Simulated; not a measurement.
## Run report: SiNH4OF, molecular dynamics (part 1 of 4)

The run: molecular dynamics of SiNH4OF. Method and program: RKS PBE0/cc-pVDZ.

It belongs to a series of runs on one base structure; here: dynamics from the start. Figures and captions count atoms from 1; the log counts them from 0 in places.

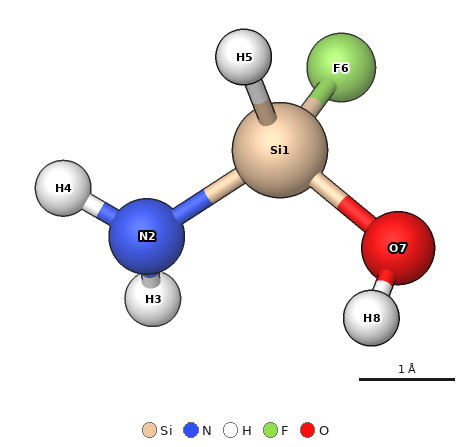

**Figure 1.** The input geometry (ball-and-stick view, seen at a tilt; atoms are numbered from 1 in the order of the input).

### Summary

| quantity | value |
| --- | --- |
| outcome | finished |
| mean temperature over the second half | 440 K |
| trajectory | 300 steps, 75 fs |
| ensemble | nvt_nose_hoover |
| temperature in the input | 700.0 K |
| time step | 0.25 fs |
| potential energy (last step) | −14190.1850 eV |
| mean-field energy (last step) | −14190.1850 eV |
| largest force (length of the vector) (last step) | 2.997 eV/Å |
| hardware | 1 thread of Arm Neoverse V1, 24 GiB of memory available, shared host |
| wall time | 14 min |
| peak memory | 0.15 GiB |

### Notes

So short a trajectory is not equilibrated. The temperature stays far from the 700 K of the thermostat over the second half: the run isn't equilibrated.

### Input
```yaml
crystal:
  periodic: [false, false, false]
  atoms:
    - { symbol: Si, position_ang: [-0.041124, -0.046342, 0.109008] }
    - { symbol: "N", position_ang: [0.041615, -0.1426, 1.826228] }
    - { symbol: H, position_ang: [-0.818145, -0.022542, 2.355772] }
    - { symbol: H, position_ang: [0.797412, 0.363075, 2.280491] }
    - { symbol: H, position_ang: [1.347504, -0.104208, -0.421121] }
    - { symbol: F, position_ang: [-0.704333, 1.340399, -0.470591] }
    - { symbol: O, position_ang: [-1.069761, -1.221943, -0.478007] }
    - { symbol: H, position_ang: [-0.962468, -2.075838, -0.043979] }
basis:
  gaussian: { orbitals: cc-pVDZ }
hamiltonian:
  xc: pbe0
md:
  timestep: 0.25
  n_steps: 300
  ensemble: nvt_nose_hoover
  temperature: 700.0
  initial_velocities: maxwell_boltzmann
  seed: 595460
```

Command:
```bash
dft run input.yaml --threads 1 --pin off --max-ram 2048MiB --backend cpu --events-out ev --progress --plain --runs-dir out
```

### Output
```
Engine: dft, aarch64-unknown-linux-gnu
Functional definition: PBE0
  parameter a = 0.25
  parameter kappa = 0.804
  parameter beta = 0.06672455060314922
  exchange = (1 - a)*pbe_x(kappa = kappa, mu = beta*pi^2/3) + a*exact_x
  correlation = pbe_c(beta = beta)
838 factors; integrals over basis functions are off by at most 3.8e-4 eV
mean field evaluation 1: about -14182.4955 eV, gradient 6.7e1 eV
mean field evaluation 2: about -14175.1428 eV, gradient 9.0e1 eV
mean field evaluation 4: about -14190.3922 eV, gradient 3.4e0 eV
mean field evaluation 8: about -14190.4385 eV, gradient 1.1e-1 eV
mean field -14190.43849597 eV, -521.4889961024 hartree, gradient 3.3e-5 eV, S^2 0.000000; 0 other end points of the search recorded, 0 dependent functions left out
the calculation of the forces begins
reference -14190.43851934 eV, -521.4889969610 hartree; 21, 21 occupied and 59, 59 virtual orbitals, 838 factors
md step     0: t =     0.00 fs  T =   700.0 K  F+E_penalty+E_count = -14190.43849597 eV  E_kin = 0.542892 eV  conserved = -14189.89560398 eV  (25 SCF iters)
these checks for a lower state are left out or cut short: starts, cluster_reference, orbital_swaps, neighbouring_geometries, increment
838 factors; integrals over basis functions are off by at most 3.8e-4 eV
mean field evaluation 16: about -14190.4072 eV, gradient 6.6e-1 eV
mean field -14190.43530045 eV, -521.4888786689 hartree, gradient 1.2e-5 eV, S^2 0.000000; 0 other end points of the search recorded, 0 dependent functions left out
the calculation of the forces begins
reference -14190.43532378 eV, -521.4888795264 hartree; 21, 21 occupied and 59, 59 virtual orbitals, 838 factors
md step     1: t =     0.25 fs  T =   695.9 K  F+E_penalty+E_count = -14190.43530045 eV  E_kin = 0.539709 eV  conserved = -14189.89559122 eV  (30 SCF iters)
[... from here on the SCF iterations and repeated set-up lines of each step are left out, up to the last step ...]
md step     2: t =     0.50 fs  T =   683.9 K  F+E_penalty+E_count = -14190.42592858 eV  E_kin = 0.530395 eV  conserved = -14189.89553363 eV  (29 SCF iters)
md step     3: t =     0.75 fs  T =   665.2 K  F+E_penalty+E_count = -14190.41132651 eV  E_kin = 0.515892 eV  conserved = -14189.89543477 eV  (30 SCF iters)
md step     4: t =     1.00 fs  T =   641.8 K  F+E_penalty+E_count = -14190.39308080 eV  E_kin = 0.497776 eV  conserved = -14189.89530578 eV  (23 SCF iters)
md step     5: t =     1.25 fs  T =   616.4 K  F+E_penalty+E_count = -14190.37323985 eV  E_kin = 0.478077 eV  conserved = -14189.89516448 eV  (22 SCF iters)
md step     6: t =     1.50 fs  T =   591.8 K  F+E_penalty+E_count = -14190.35403266 eV  E_kin = 0.459003 eV  conserved = -14189.89503296 eV  (23 SCF iters)
md step     7: t =     1.75 fs  T =   570.7 K  F+E_penalty+E_count = -14190.33752544 eV  E_kin = 0.442598 eV  conserved = -14189.89493327 eV  (23 SCF iters)
md step     8: t =     2.00 fs  T =   555.0 K  F+E_penalty+E_count = -14190.32528111 eV  E_kin = 0.430408 eV  conserved = -14189.89488223 eV  (23 SCF iters)
md step     9: t =     2.25 fs  T =   545.7 K  F+E_penalty+E_count = -14190.31809729 eV  E_kin = 0.423223 eV  conserved = -14189.89488829 eV  (22 SCF iters)
md step    10: t =     2.50 fs  T =   542.8 K  F+E_penalty+E_count = -14190.31588081 eV  E_kin = 0.420952 eV  conserved = -14189.89494839 eV  (23 SCF iters)
md step    11: t =     2.75 fs  T =   545.0 K  F+E_penalty+E_count = -14190.31769169 eV  E_kin = 0.422668 eV  conserved = -14189.89504965 eV  (23 SCF iters)
md step    12: t =     3.00 fs  T =   550.3 K  F+E_penalty+E_count = -14190.32194010 eV  E_kin = 0.426802 eV  conserved = -14189.89517242 eV  (22 SCF iters)
md step    13: t =     3.25 fs  T =   556.3 K  F+E_penalty+E_count = -14190.32668751 eV  E_kin = 0.431435 eV  conserved = -14189.89529522 eV  (22 SCF iters)
md step    14: t =     3.50 fs  T =   560.4 K  F+E_penalty+E_count = -14190.32998091 eV  E_kin = 0.434636 eV  conserved = -14189.89539874 eV  (29 SCF iters)
md step    15: t =     3.75 fs  T =   560.6 K  F+E_penalty+E_count = -14190.33015367 eV  E_kin = 0.434749 eV  conserved = -14189.89546955 eV  (30 SCF iters)
md step    16: t =     4.00 fs  T =   555.2 K  F+E_penalty+E_count = -14190.32604207 eV  E_kin = 0.430619 eV  conserved = -14189.89550084 eV  (30 SCF iters)
md step    17: t =     4.25 fs  T =   543.7 K  F+E_penalty+E_count = -14190.31709768 eV  E_kin = 0.421696 eV  conserved = -14189.89549251 eV  (30 SCF iters)
md step    18: t =     4.50 fs  T =   526.1 K  F+E_penalty+E_count = -14190.30339680 eV  E_kin = 0.408053 eV  conserved = -14189.89544936 eV  (30 SCF iters)
md step    19: t =     4.75 fs  T =   503.3 K  F+E_penalty+E_count = -14190.28556893 eV  E_kin = 0.390309 eV  conserved = -14189.89538005 eV  (26 SCF iters)
md step    20: t =     5.00 fs  T =   476.4 K  F+E_penalty+E_count = -14190.26466957 eV  E_kin = 0.369511 eV  conserved = -14189.89529418 eV  (23 SCF iters)
md step    21: t =     5.25 fs  T =   447.4 K  F+E_penalty+E_count = -14190.24202825 eV  E_kin = 0.346978 eV  conserved = -14189.89520173 eV  (23 SCF iters)
md step    22: t =     5.50 fs  T =   418.0 K  F+E_penalty+E_count = -14190.21909169 eV  E_kin = 0.324148 eV  conserved = -14189.89511161 eV  (23 SCF iters)
md step    23: t =     5.75 fs  T =   390.0 K  F+E_penalty+E_count = -14190.19727968 eV  E_kin = 0.302434 eV  conserved = -14189.89503148 eV  (23 SCF iters)
md step    24: t =     6.00 fs  T =   365.0 K  F+E_penalty+E_count = -14190.17786184 eV  E_kin = 0.283098 eV  conserved = -14189.89496721 eV  (23 SCF iters)
md step    25: t =     6.25 fs  T =   344.5 K  F+E_penalty+E_count = -14190.16186045 eV  E_kin = 0.267159 eV  conserved = -14189.89492301 eV  (23 SCF iters)
md step    26: t =     6.50 fs  T =   329.2 K  F+E_penalty+E_count = -14190.14997991 eV  E_kin = 0.255318 eV  conserved = -14189.89490153 eV  (23 SCF iters)
md step    27: t =     6.75 fs  T =   319.7 K  F+E_penalty+E_count = -14190.14256248 eV  E_kin = 0.247919 eV  conserved = -14189.89490387 eV  (23 SCF iters)
md step    28: t =     7.00 fs  T =   315.8 K  F+E_penalty+E_count = -14190.13956922 eV  E_kin = 0.244921 eV  conserved = -14189.89492969 eV  (23 SCF iters)
md step    29: t =     7.25 fs  T =   317.1 K  F+E_penalty+E_count = -14190.14058578 eV  E_kin = 0.245912 eV  conserved = -14189.89497715 eV  (22 SCF iters)
md step    30: t =     7.50 fs  T =   322.5 K  F+E_penalty+E_count = -14190.14485305 eV  E_kin = 0.250139 eV  conserved = -14189.89504288 eV  (23 SCF iters)
md step    31: t =     7.75 fs  T =   330.8 K  F+E_penalty+E_count = -14190.15132336 eV  E_kin = 0.256557 eV  conserved = -14189.89512191 eV  (23 SCF iters)
md step    32: t =     8.00 fs  T =   340.3 K  F+E_penalty+E_count = -14190.15874263 eV  E_kin = 0.263920 eV  conserved = -14189.89520766 eV  (22 SCF iters)
md step    33: t =     8.25 fs  T =   349.3 K  F+E_penalty+E_count = -14190.16575754 eV  E_kin = 0.270882 eV  conserved = -14189.89529218 eV  (22 SCF iters)
md step    34: t =     8.50 fs  T =   356.0 K  F+E_penalty+E_count = -14190.17104395 eV  E_kin = 0.276128 eV  conserved = -14189.89536657 eV  (24 SCF iters)
md step    35: t =     8.75 fs  T =   359.1 K  F+E_penalty+E_count = -14190.17344872 eV  E_kin = 0.278515 eV  conserved = -14189.89542178 eV  (24 SCF iters)
md step    36: t =     9.00 fs  T =   357.4 K  F+E_penalty+E_count = -14190.17213142 eV  E_kin = 0.277208 eV  conserved = -14189.89544979 eV  (24 SCF iters)
md step    37: t =     9.25 fs  T =   350.5 K  F+E_penalty+E_count = -14190.16668772 eV  E_kin = 0.271808 eV  conserved = -14189.89544528 eV  (24 SCF iters)
md step    38: t =     9.50 fs  T =   338.4 K  F+E_penalty+E_count = -14190.15723120 eV  E_kin = 0.262430 eV  conserved = -14189.89540655 eV  (23 SCF iters)
md step    39: t =     9.75 fs  T =   322.0 K  F+E_penalty+E_count = -14190.14441415 eV  E_kin = 0.249723 eV  conserved = -14189.89533689 eV  (24 SCF iters)
md step    40: t =    10.00 fs  T =   302.8 K  F+E_penalty+E_count = -14190.12937087 eV  E_kin = 0.234812 eV  conserved = -14189.89524476 eV  (24 SCF iters)
md step    41: t =    10.25 fs  T =   282.6 K  F+E_penalty+E_count = -14190.11358181 eV  E_kin = 0.219163 eV  conserved = -14189.89514284 eV  (23 SCF iters)
md step    42: t =    10.50 fs  T =   263.5 K  F+E_penalty+E_count = -14190.09867256 eV  E_kin = 0.204388 eV  conserved = -14189.89504615 eV  (26 SCF iters)
md step    43: t =    10.75 fs  T =   247.6 K  F+E_penalty+E_count = -14190.08617819 eV  E_kin = 0.192008 eV  conserved = -14189.89496946 eV  (23 SCF iters)
md step    44: t =    11.00 fs  T =   236.2 K  F+E_penalty+E_count = -14190.07731364 eV  E_kin = 0.183225 eV  conserved = -14189.89492434 eV  (23 SCF iters)
md step    45: t =    11.25 fs  T =   230.5 K  F+E_penalty+E_count = -14190.07279324 eV  E_kin = 0.178748 eV  conserved = -14189.89491709 eV  (22 SCF iters)
md step    46: t =    11.50 fs  T =   230.4 K  F+E_penalty+E_count = -14190.07273239 eV  E_kin = 0.178694 eV  conserved = -14189.89494767 eV  (23 SCF iters)
md step    47: t =    11.75 fs  T =   235.4 K  F+E_penalty+E_count = -14190.07664806 eV  E_kin = 0.182588 eV  conserved = -14189.89500989 eV  (23 SCF iters)
md step    48: t =    12.00 fs  T =   244.3 K  F+E_penalty+E_count = -14190.08355451 eV  E_kin = 0.189453 eV  conserved = -14189.89509289 eV  (23 SCF iters)
md step    49: t =    12.25 fs  T =   255.3 K  F+E_penalty+E_count = -14190.09213221 eV  E_kin = 0.197986 eV  conserved = -14189.89518334 eV  (23 SCF iters)
md step    50: t =    12.50 fs  T =   266.6 K  F+E_penalty+E_count = -14190.10093584 eV  E_kin = 0.206755 eV  conserved = -14189.89526789 eV  (22 SCF iters)
md step    51: t =    12.75 fs  T =   276.5 K  F+E_penalty+E_count = -14190.10860377 eV  E_kin = 0.214408 eV  conserved = -14189.89533536 eV  (23 SCF iters)
md step    52: t =    13.00 fs  T =   283.5 K  F+E_penalty+E_count = -14190.11403534 eV  E_kin = 0.219853 eV  conserved = -14189.89537824 eV  (23 SCF iters)
md step    53: t =    13.25 fs  T =   286.7 K  F+E_penalty+E_count = -14190.11651261 eV  E_kin = 0.222375 eV  conserved = -14189.89539299 eV  (23 SCF iters)
md step    54: t =    13.50 fs  T =   285.8 K  F+E_penalty+E_count = -14190.11575781 eV  E_kin = 0.221694 eV  conserved = -14189.89538031 eV  (23 SCF iters)
md step    55: t =    13.75 fs  T =   281.0 K  F+E_penalty+E_count = -14190.11192719 eV  E_kin = 0.217961 eV  conserved = -14189.89534405 eV  (23 SCF iters)
md step    56: t =    14.00 fs  T =   273.0 K  F+E_penalty+E_count = -14190.10555411 eV  E_kin = 0.211704 eV  conserved = -14189.89529023 eV  (23 SCF iters)
md step    57: t =    14.25 fs  T =   262.7 K  F+E_penalty+E_count = -14190.09745661 eV  E_kin = 0.203733 eV  conserved = -14189.89522589 eV  (23 SCF iters)
md step    58: t =    14.50 fs  T =   251.5 K  F+E_penalty+E_count = -14190.08862689 eV  E_kin = 0.195032 eV  conserved = -14189.89515834 eV  (23 SCF iters)
md step    59: t =    14.75 fs  T =   240.7 K  F+E_penalty+E_count = -14190.08011637 eV  E_kin = 0.186645 eV  conserved = -14189.89509426 eV  (23 SCF iters)
md step    60: t =    15.00 fs  T =   231.5 K  F+E_penalty+E_count = -14190.07292865 eV  E_kin = 0.179571 eV  conserved = -14189.89503935 eV  (23 SCF iters)
md step    61: t =    15.25 fs  T =   225.2 K  F+E_penalty+E_count = -14190.06792718 eV  E_kin = 0.174669 eV  conserved = -14189.89499805 eV  (23 SCF iters)
md step    62: t =    15.50 fs  T =   222.5 K  F+E_penalty+E_count = -14190.06576286 eV  E_kin = 0.172588 eV  conserved = -14189.89497350 eV  (23 SCF iters)
md step    63: t =    15.75 fs  T =   224.0 K  F+E_penalty+E_count = -14190.06682351 eV  E_kin = 0.173715 eV  conserved = -14189.89496729 eV  (23 SCF iters)
md step    64: t =    16.00 fs  T =   229.7 K  F+E_penalty+E_count = -14190.07120731 eV  E_kin = 0.178150 eV  conserved = -14189.89497958 eV  (23 SCF iters)
md step    65: t =    16.25 fs  T =   239.4 K  F+E_penalty+E_count = -14190.07872046 eV  E_kin = 0.185699 eV  conserved = -14189.89500921 eV  (26 SCF iters)
md step    66: t =    16.50 fs  T =   252.6 K  F+E_penalty+E_count = -14190.08889849 eV  E_kin = 0.195905 eV  conserved = -14189.89505294 eV  (23 SCF iters)
md step    67: t =    16.75 fs  T =   268.3 K  F+E_penalty+E_count = -14190.10105348 eV  E_kin = 0.208083 eV  conserved = -14189.89510673 eV  (23 SCF iters)
md step    68: t =    17.00 fs  T =   285.5 K  F+E_penalty+E_count = -14190.11434156 eV  E_kin = 0.221396 eV  conserved = -14189.89516521 eV  (22 SCF iters)
md step    69: t =    17.25 fs  T =   302.9 K  F+E_penalty+E_count = -14190.12784951 eV  E_kin = 0.234938 eV  conserved = -14189.89522223 eV  (23 SCF iters)
md step    70: t =    17.50 fs  T =   319.5 K  F+E_penalty+E_count = -14190.14069220 eV  E_kin = 0.247828 eV  conserved = -14189.89527164 eV  (24 SCF iters)
md step    71: t =    17.75 fs  T =   334.4 K  F+E_penalty+E_count = -14190.15210994 eV  E_kin = 0.259314 eV  conserved = -14189.89530788 eV  (24 SCF iters)
md step    72: t =    18.00 fs  T =   346.7 K  F+E_penalty+E_count = -14190.16155345 eV  E_kin = 0.268848 eV  conserved = -14189.89532744 eV  (24 SCF iters)
md step    73: t =    18.25 fs  T =   356.1 K  F+E_penalty+E_count = -14190.16874028 eV  E_kin = 0.276149 eV  conserved = -14189.89532898 eV  (24 SCF iters)
md step    74: t =    18.50 fs  T =   362.6 K  F+E_penalty+E_count = -14190.17367349 eV  E_kin = 0.281217 eV  conserved = -14189.89531414 eV  (24 SCF iters)
md step    75: t =    18.75 fs  T =   366.6 K  F+E_penalty+E_count = -14190.17661634 eV  E_kin = 0.284311 eV  conserved = -14189.89528671 eV  (24 SCF iters)
md step    76: t =    19.00 fs  T =   368.6 K  F+E_penalty+E_count = -14190.17802997 eV  E_kin = 0.285885 eV  conserved = -14189.89525223 eV  (23 SCF iters)
md step    77: t =    19.25 fs  T =   369.4 K  F+E_penalty+E_count = -14190.17848729 eV  E_kin = 0.286507 eV  conserved = -14189.89521630 eV  (24 SCF iters)
md step    78: t =    19.50 fs  T =   369.8 K  F+E_penalty+E_count = -14190.17858416 eV  E_kin = 0.286767 eV  conserved = -14189.89518350 eV  (24 SCF iters)
md step    79: t =    19.75 fs  T =   370.3 K  F+E_penalty+E_count = -14190.17886571 eV  E_kin = 0.287207 eV  conserved = -14189.89515670 eV  (24 SCF iters)
md step    80: t =    20.00 fs  T =   371.7 K  F+E_penalty+E_count = -14190.17977723 eV  E_kin = 0.288273 eV  conserved = -14189.89513742 eV  (23 SCF iters)
md step    81: t =    20.25 fs  T =   374.3 K  F+E_penalty+E_count = -14190.18163765 eV  E_kin = 0.290281 eV  conserved = -14189.89512626 eV  (23 SCF iters)
md step    82: t =    20.50 fs  T =   378.3 K  F+E_penalty+E_count = -14190.18462676 eV  E_kin = 0.293412 eV  conserved = -14189.89512394 eV  (23 SCF iters)
md step    83: t =    20.75 fs  T =   383.8 K  F+E_penalty+E_count = -14190.18877502 eV  E_kin = 0.297697 eV  conserved = -14189.89513112 eV  (23 SCF iters)
md step    84: t =    21.00 fs  T =   390.7 K  F+E_penalty+E_count = -14190.19395409 eV  E_kin = 0.303006 eV  conserved = -14189.89514829 eV  (23 SCF iters)
md step    85: t =    21.25 fs  T =   398.5 K  F+E_penalty+E_count = -14190.19987289 eV  E_kin = 0.309050 eV  conserved = -14189.89517522 eV  (23 SCF iters)
md step    86: t =    21.50 fs  T =   406.7 K  F+E_penalty+E_count = -14190.20608830 eV  E_kin = 0.315389 eV  conserved = -14189.89520907 eV  (23 SCF iters)
md step    87: t =    21.75 fs  T =   414.5 K  F+E_penalty+E_count = -14190.21204409 eV  E_kin = 0.321469 eV  conserved = -14189.89524625 eV  (23 SCF iters)
md step    88: t =    22.00 fs  T =   421.2 K  F+E_penalty+E_count = -14190.21713228 eV  E_kin = 0.326688 eV  conserved = -14189.89528163 eV  (25 SCF iters)
md step    89: t =    22.25 fs  T =   426.1 K  F+E_penalty+E_count = -14190.22077358 eV  E_kin = 0.330472 eV  conserved = -14189.89530998 eV  (22 SCF iters)
md step    90: t =    22.50 fs  T =   428.5 K  F+E_penalty+E_count = -14190.22249900 eV  E_kin = 0.332354 eV  conserved = -14189.89532698 eV  (23 SCF iters)
md step    91: t =    22.75 fs  T =   428.1 K  F+E_penalty+E_count = -14190.22201687 eV  E_kin = 0.332044 eV  conserved = -14189.89533020 eV  (23 SCF iters)
md step    92: t =    23.00 fs  T =   424.8 K  F+E_penalty+E_count = -14190.21925217 eV  E_kin = 0.329467 eV  conserved = -14189.89531940 eV  (23 SCF iters)
md step    93: t =    23.25 fs  T =   418.8 K  F+E_penalty+E_count = -14190.21435219 eV  E_kin = 0.324767 eV  conserved = -14189.89529605 eV  (23 SCF iters)
md step    94: t =    23.50 fs  T =   410.4 K  F+E_penalty+E_count = -14190.20766138 eV  E_kin = 0.318284 eV  conserved = -14189.89526360 eV  (23 SCF iters)
md step    95: t =    23.75 fs  T =   400.4 K  F+E_penalty+E_count = -14190.19966967 eV  E_kin = 0.310502 eV  conserved = -14189.89522635 eV  (22 SCF iters)
md step    96: t =    24.00 fs  T =   389.4 K  F+E_penalty+E_count = -14190.19094600 eV  E_kin = 0.301986 eV  conserved = -14189.89518894 eV  (23 SCF iters)
md step    97: t =    24.25 fs  T =   378.2 K  F+E_penalty+E_count = -14190.18206655 eV  E_kin = 0.293307 eV  conserved = -14189.89515563 eV  (23 SCF iters)
md step    98: t =    24.50 fs  T =   367.4 K  F+E_penalty+E_count = -14190.17354794 eV  E_kin = 0.284978 eV  conserved = -14189.89512984 eV  (23 SCF iters)
md step    99: t =    24.75 fs  T =   357.7 K  F+E_penalty+E_count = -14190.16579316 eV  E_kin = 0.277401 eV  conserved = -14189.89511377 eV  (23 SCF iters)
md step   100: t =    25.00 fs  T =   349.2 K  F+E_penalty+E_count = -14190.15905680 eV  E_kin = 0.270829 eV  conserved = -14189.89510825 eV  (23 SCF iters)
md step   101: t =    25.25 fs  T =   342.2 K  F+E_penalty+E_count = -14190.15343268 eV  E_kin = 0.265358 eV  conserved = -14189.89511243 eV  (23 SCF iters)
md step   102: t =    25.50 fs  T =   336.4 K  F+E_penalty+E_count = -14190.14886642 eV  E_kin = 0.260937 eV  conserved = -14189.89512407 eV  (23 SCF iters)
md step   103: t =    25.75 fs  T =   331.9 K  F+E_penalty+E_count = -14190.14519036 eV  E_kin = 0.257401 eV  conserved = -14189.89513960 eV  (23 SCF iters)
md step   104: t =    26.00 fs  T =   328.2 K  F+E_penalty+E_count = -14190.14217717 eV  E_kin = 0.254528 eV  conserved = -14189.89515525 eV  (23 SCF iters)
md step   105: t =    26.25 fs  T =   325.0 K  F+E_penalty+E_count = -14190.13960070 eV  E_kin = 0.252095 eV  conserved = -14189.89516707 eV  (24 SCF iters)
md step   106: t =    26.50 fs  T =   322.3 K  F+E_penalty+E_count = -14190.13729442 eV  E_kin = 0.249939 eV  conserved = -14189.89517246 eV  (23 SCF iters)
md step   107: t =    26.75 fs  T =   319.8 K  F+E_penalty+E_count = -14190.13519026 eV  E_kin = 0.247993 eV  conserved = -14189.89517089 eV  (23 SCF iters)
md step   108: t =    27.00 fs  T =   317.6 K  F+E_penalty+E_count = -14190.13332554 eV  E_kin = 0.246292 eV  conserved = -14189.89516442 eV  (24 SCF iters)
md step   109: t =    27.25 fs  T =   315.8 K  F+E_penalty+E_count = -14190.13181079 eV  E_kin = 0.244942 eV  conserved = -14189.89515749 eV  (24 SCF iters)
md step   110: t =    27.50 fs  T =   314.7 K  F+E_penalty+E_count = -14190.13076195 eV  E_kin = 0.244054 eV  conserved = -14189.89515568 eV  (25 SCF iters)
md step   111: t =    27.75 fs  T =   314.2 K  F+E_penalty+E_count = -14190.13021541 eV  E_kin = 0.243660 eV  conserved = -14189.89516428 eV  (24 SCF iters)
md step   112: t =    28.00 fs  T =   314.1 K  F+E_penalty+E_count = -14190.13005220 eV  E_kin = 0.243637 eV  conserved = -14189.89518537 eV  (24 SCF iters)
md step   113: t =    28.25 fs  T =   314.2 K  F+E_penalty+E_count = -14190.12996565 eV  E_kin = 0.243683 eV  conserved = -14189.89521705 eV  (24 SCF iters)
md step   114: t =    28.50 fs  T =   313.8 K  F+E_penalty+E_count = -14190.12949209 eV  E_kin = 0.243339 eV  conserved = -14189.89525302 eV  (24 SCF iters)
md step   115: t =    28.75 fs  T =   312.1 K  F+E_penalty+E_count = -14190.12810739 eV  E_kin = 0.242090 eV  conserved = -14189.89528378 eV  (24 SCF iters)
md step   116: t =    29.00 fs  T =   308.8 K  F+E_penalty+E_count = -14190.12536779 eV  E_kin = 0.239502 eV  conserved = -14189.89529990 eV  (24 SCF iters)
```
